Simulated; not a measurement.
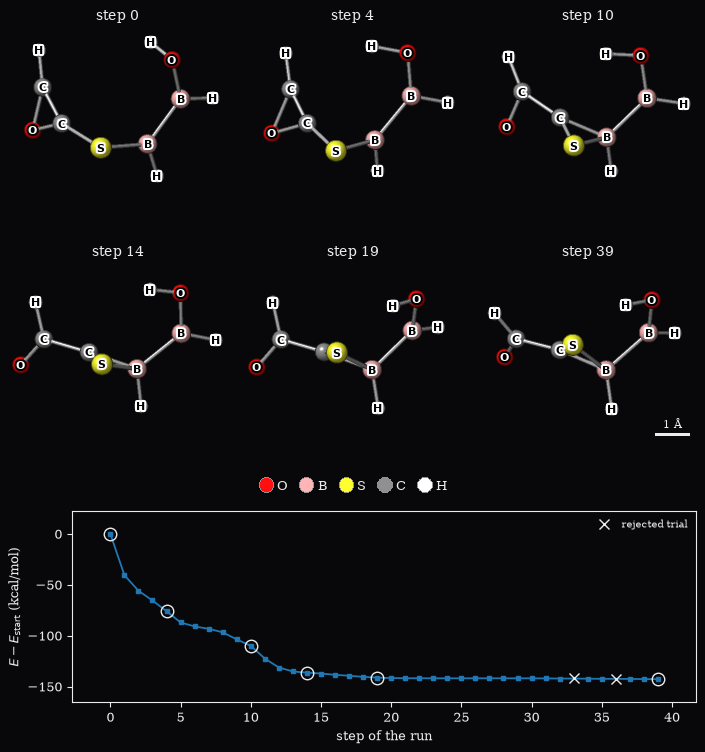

Frames of a relaxation of C$_{2}$H$_{4}$B$_{2}$O$_{2}$S, marked on the history of the run. Style: ball-and-stick. Shown face on.

The run was meant to prepare an end point of a later path (torsion) calculation, from a guessed geometry; whether the relaxed structure still is that end point isn't judged here.

Computed with RKS PBE0-D4/STO-3G.

The input:
```yaml
crystal:
  periodic: [false, false, false]
  atoms:
    - { symbol: O, position_ang: [0.2923, -1.4704, 1.7605] }
    - { symbol: B, position_ang: [1.0361, -0.2201, 1.549] }
    - { symbol: B, position_ang: [1.4399, 0.2589, 0.0064] }
    - { symbol: S, position_ang: [1.0217, -0.7487, -1.4792] }
    - { symbol: C, position_ang: [-0.587, 0.1301, -1.6569] }
    - { symbol: C, position_ang: [-1.9019, 0.291, -1.3338] }
    - { symbol: O, position_ang: [-1.2744, 1.1888, -2.1616] }
    - { symbol: H, position_ang: [-0.6578, -1.0979, 1.7108] }
    - { symbol: H, position_ang: [1.38, 0.4439, 2.5233] }
    - { symbol: H, position_ang: [2.1075, 1.2443, -0.1084] }
    - { symbol: H, position_ang: [-2.7908, -0.0769, -0.7896] }
basis:
  gaussian: { orbitals: STO-3G }
hamiltonian:
  xc: pbe0
  dispersion: d4
relax:
  f_tol: 0.015
  max_steps: 40
```

Run as
```bash
dft run input.yaml --threads 1 --pin off --max-ram 2048MiB --backend cpu --events-out ev --progress --plain --runs-dir out
```

### What happens along the run?

The relaxation stopped without meeting its thresholds, so the last structure isn't shown to be converged. It used up its limit of 40 steps. After 37 accepted moves (39 points after the start) the energy has fallen by 142.7 kcal/mol. The largest force component goes from 12 to 0.085 eV/Å. The line search rejected the trial steps at points 33, 36 of the run, counted from 0. The forces were under the threshold at step 27 (counted from 0), but the run went on from there. The atom that moves furthest after the best rigid fit is H8 (1.32 Å). Largest moves by element: H 1.32 Å, S 1.20 Å, O 0.89 Å, C 0.89 Å, B 0.48 Å. Near-neighbour distances that change, for instance: S4–H8 3.622 → 1.990 Å, B3–C5 2.625 → 1.502 Å, C5–O7 1.359 → 2.431 Å, B3–S4 1.843 → 2.087 Å. New bonds form: B3–C5 (2.63 → 1.50 Å). Bonds break: C5–O7 (1.36 → 2.43 Å). Among the angles between lasting bonds that change: C5–C6–O7 59.6° → 122.6°, B3–S4–C5 90.9° → 45.5°, C5–C6–H11 148.5° → 114.7°. Among other motions, torsion angles change about S4–C5 by about 100°, O1–B2 by about 90°, C5–C6 by about 30°. Cost: 75 s on 1 thread of Intel(R) Xeon(R) 6975P-C (Granite Rapids) (shared host), peak memory 0.17 GiB. From step 0 to 4: H atoms move most (0.51 Å), energy −75.9 kcal/mol. From step 4 to 10: C5 moves most (0.56 Å), energy −34.0 kcal/mol. From step 10 to 14: O7 moves most (0.60 Å), energy −26.4 kcal/mol. From step 14 to 19: H atoms move most (0.68 Å), energy −4.84 kcal/mol. From step 19 to 39: H11 moves most (0.73 Å), energy −1.56 kcal/mol.

```
step  E − E(0), kcal/mol  largest force component, eV/Å      note
   0                0.00                        11.7093          
   1              -40.38                         3.0913          
   2              -55.82                         2.6081          
   3              -65.33                         3.6843          
   4              -75.93                         2.3791          
   5              -86.92                         1.5775          
   6              -90.81                         1.5333          
   7              -93.17                         1.7171          
   8              -96.60                         2.0889          
   9             -103.58                         1.6697          
  10             -109.95                         2.1708          
  12             -131.20                         2.0192          
  13             -135.06                         1.2144          
  15             -137.11                         1.2088          
  16             -138.36                         0.4887          
  18             -140.37                         0.3343          
  19             -141.15                         0.5003          
  21             -141.73                         0.1795          
  22             -141.77                         0.1211          
  24             -141.79                         0.0384          
  25             -141.80                         0.0303          
  27             -141.80                         0.0129          
  28             -141.81                         0.0326          
  30             -141.83                         0.1342          
  31             -141.91                         0.2085          
  33             -141.49                         1.7606  rejected
  34             -142.18                         0.1123          
  36             -142.22                         0.8733  rejected
  37             -142.41                         0.3157          
  39             -142.71                         0.0845
```

Limits of the set-up: STO-3G is a minimal basis, so the numbers are rough.
